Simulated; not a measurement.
# Which axis? Three views of SnSe

SnSe, tetragonal, space group I4̄2m (No. 121); a = 5.684 Å and c = 15.878 Å. The picture shows the structure after relaxing cell and atoms with PBEsol.

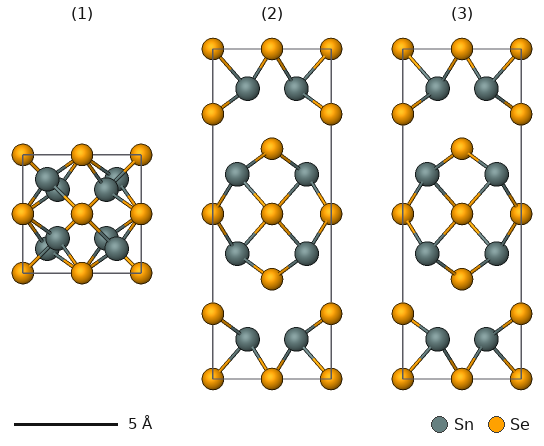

**Which panel looks down c?** Panel (1). Down c the outline of a tetragonal cell is a square, 5.68 Å on a side. The other two show rectangles of 5.68 by 15.88 Å.

Atoms that lie behind one another merge in such a view: the 30 balls drawn show at 23 places down a, 23 places down b and 17 places down c.

The structure was constructed for the calculation and doesn't come from an experiment.

Cost of the run (cell relaxation, PBEsol, SnSe, 8 atoms, k-mesh 8×8×8, cutoff 420 eV): 57 s of wall time on 4 threads of Arm Neoverse V2, shared host.
